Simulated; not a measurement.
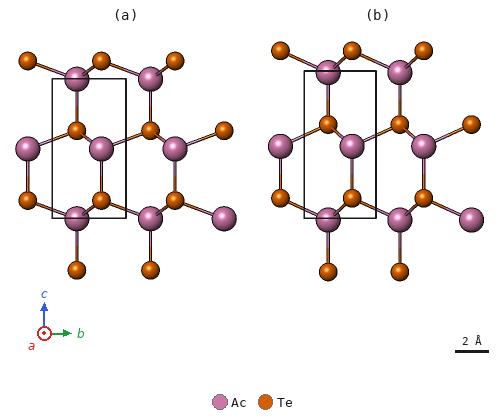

The structure of solid AcTe (built on the wurtzite type) (coarse preliminary run) before (left) and after (right) a relaxation, at one scale.

Style: ball-and-stick. Shown: the cell of the calculation, repeated 1 × 2 × 1 with one cell outlined, along the a axis.

Case: volume 51.897 Å^3/atom.

Level of theory: DFT PBEsol, scalar-relativistic, plane waves, PAW. Settings: plane-wave cutoff 600 eV; k-point mesh 4 × 4 × 2; occupations gaussian; smearing width 0.05 eV; no spin polarisation; cell relaxed at fixed volume; force threshold 0.01 eV/Å; at most 40 steps.

**Summarise the run.**

Over 6 accepted moves (7 points after the start) the energy falls by 4.0 meV per atom. The largest force component goes from 0.032 to 0.0011 eV/Å. The pressure goes from −1.10 to −1.46 GPa. At 1 point the geometry stayed and the basis and grid were re-selected for the new cell (energy shift of less than 0.05 meV per atom at most each time). The largest moves relative to the cell, 0.077 Å, are those of Ac and Te atoms. By element the largest moves are Ac 0.077 Å, Te 0.077 Å. The drawn cell changes at constant volume: a = b 5.267 → 5.124 Å (−2.7 %), c 8.642 → 9.129 Å (+5.6 %). Near-neighbour distances that change, for instance: Ac–Te 3.191 → 3.217 Å, Ac–Te 3.244 → 3.251 Å. Bond angles that change, for instance: Ac–Te–Ac 108.5° → 104.0°, Te–Ac–Te 108.5° → 104.0°, Ac–Te–Ac 110.4° → 114.5°. The space group stays P6_3mc (No. 186). The run took roughly 2.6 core-minutes on a shared host.
